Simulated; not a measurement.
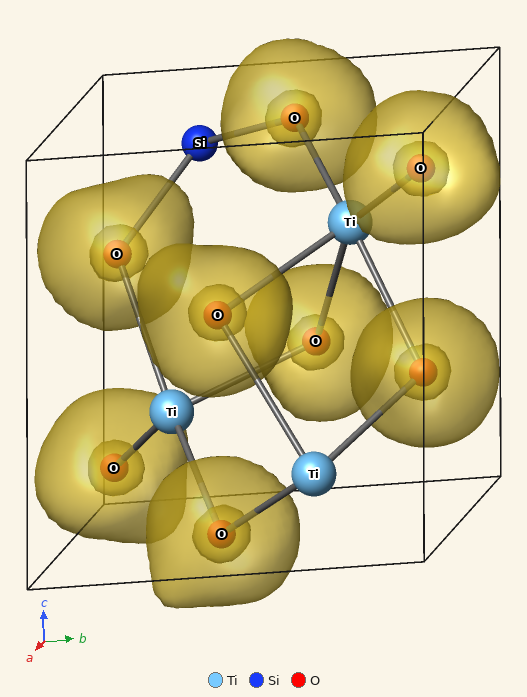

Figure 1: Ti$_{3}$SiO$_{8}$. Isosurface of the ELF at 0.65 (yellow), seen slightly off an axis. Core shells and regions of very low density are left out. Sticks mark near contacts.

Space group P1; a cell that goes back to a database of computed crystals (as listed there, or changed since), not necessarily the ambient phase; started from the monoclinic host prototype, which need not be the ambient phase; computed without spin polarisation.

Method: DFT, r2SCAN, plane waves, PAW.

In a PAW calculation such maps are meaningful between the atoms, not at the nuclei.

> Where are the electrons localised?

At this value the surface marks out six regions on O in which the atom's valence shell and bonds are merged and two regions wrapped around O (the valence shell of each), counted in one cell of 12 atoms. Regions shared between cells count once. Along the contacts the grid gives the following. Si–O (1.74 Å): the ELF peaks at about 0.85 between the atoms. Ti–O (1.85 Å): the ELF peaks at about 0.80 in the valence shell of O, 0.6 Å from its nucleus, and is about 0.25 at the midpoint (no localised pair shows between them).

Cost: the r2SCAN single point behind this (12 atoms in its input) took 12 s of wall time on one NVIDIA H100 GPU, with 2 threads of AMD EPYC 7R13 (Zen 3). The machine was shared with other jobs. The program was a development build.
